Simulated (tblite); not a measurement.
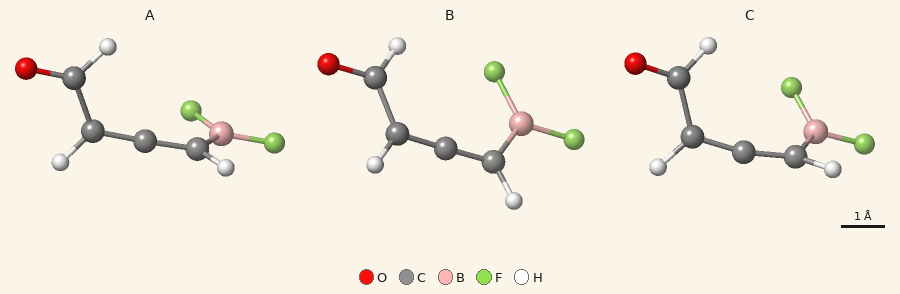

3 geometries from one relaxation of C4H3BF2O, in shuffled order. A ball-and-stick model, seen at a tilt.

Theory: GFN2-xTB geometry optimisation, gas phase in tblite 0.8.0. 

### Order the frames from highest to lowest energy.

B, C, A. They are steps 0, 17, 66, at +1.742 eV, +0.271 eV relative to the last. An F atom moves most after the best rigid fit: 1.21 Å. Largest moves by element: F 1.21 Å, H 1.19 Å, C 0.44 Å, B 0.32 Å, O 0.25 Å. Some distances before and after: B–F 1.446 → 1.316 Å, C–O 1.272 → 1.201 Å, C–C 1.444 → 1.468 Å, C–H 1.089 → 1.104 Å. Bond angles that change, for instance: C–C–H 121.6° → 113.9°, C–C–H 120.9° → 115.7°, F–B–F 119.8° → 114.9°. After 66 geometry steps the energy has fallen by 1.742 eV.

The GFN2-xTB geometry optimisation behind this (11 atoms in its input) took 0.26 s (wall time) on one thread of Arm Neoverse V2, with a peak memory of 0.18 GiB. The host was shared with other jobs.
